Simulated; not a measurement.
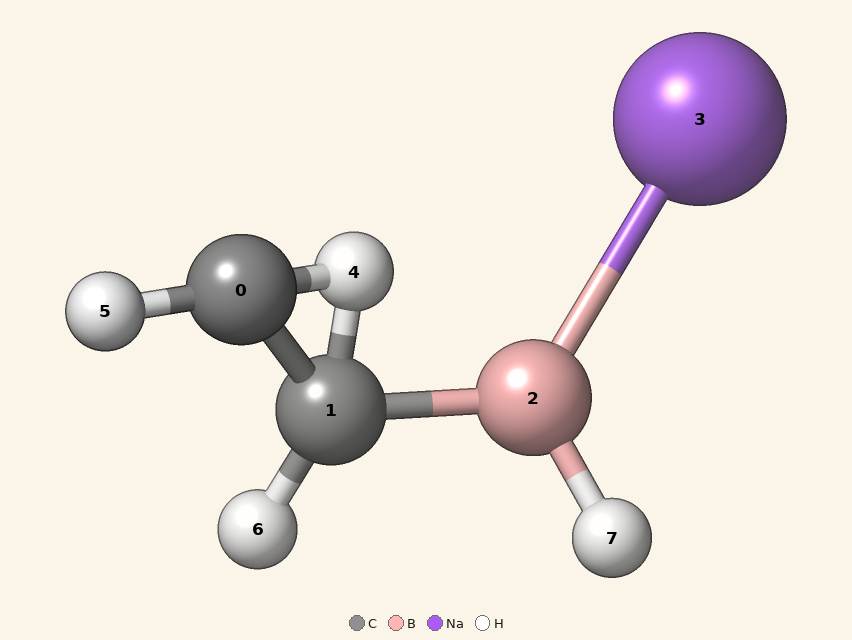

The picture shows the input geometry. Atoms are numbered from 0, in the order of the input.

Input file:

```yaml
crystal:
  periodic: [false, false, false]
  atoms:
    - {symbol: C, position_ang: [-0.870328, 0.930440, -0.165636]}
    - {symbol: C, position_ang: [-0.445999, -0.328140, -0.356120]}
    - {symbol: B, position_ang: [0.829253, -0.875893, 0.299289]}
    - {symbol: Na, position_ang: [3.013570, 0.330502, 0.427746]}
    - {symbol: H, position_ang: [0.095150, 0.566113, -0.179856]}
    - {symbol: H, position_ang: [-1.865593, 1.264147, -0.446763]}
    - {symbol: H, position_ang: [-1.132442, -1.003387, -0.875835]}
    - {symbol: H, position_ang: [0.706969, -1.977920, 0.785290]}
basis:
  gaussian: {orbitals: def2-SVP}
hamiltonian: {xc: pbe, dispersion: d4}
relax: {f_tol: 0.03, max_steps: 250}
```

It was started with:

```sh
dft run in.yaml --threads 2 --pin off --events-out ev --progress --plain --max-ram 4352MiB
```

Result (its end):

```
mean field -7218.20881474 eV, -265.2642812639 hartree, gradient 2.1e-5 eV, S^2 0.000000; 1 other end points of the search recorded, 0 dependent functions left out
the calculation of the forces begins
reference -7218.20886071 eV, -265.2642829534 hartree; 16, 16 occupied and 61, 61 virtual orbitals, 877 factors
Total energy: -7218.34431052 eV, -265.2692606422 hartree
Atom 0 at    -0.782868     0.831328    -0.299383 Å, force    -0.028821    -0.009963    -0.004674 eV/Å
Atom 1 at    -0.434058    -0.483923    -0.370514 Å, force     0.004395     0.027981    -0.007876 eV/Å
Atom 2 at     0.836466    -1.042552     0.293276 Å, force    -0.003952    -0.004685     0.003984 eV/Å
Atom 3 at     3.072501     0.094693     0.217794 Å, force    -0.000335    -0.003335    -0.001916 eV/Å
Atom 4 at    -0.074420     1.581522     0.097459 Å, force     0.008296     0.006969     0.005985 eV/Å
Atom 5 at    -1.790826     1.197917    -0.565062 Å, force     0.014843     0.000248     0.001736 eV/Å
Atom 6 at    -1.197074    -1.172997    -0.792506 Å, force     0.003474    -0.016836     0.002930 eV/Å
Atom 7 at     0.700859    -2.100126     0.907051 Å, force     0.002101    -0.000379    -0.000169 eV/Å
Dipole moment:     0.754941     0.408736    -0.075516 e Å
```

The calculation behind this (8 atoms in its input) took 21 s of wall time on 2 threads of Arm Neoverse V1. The host was shared with other jobs. The program was a development build.
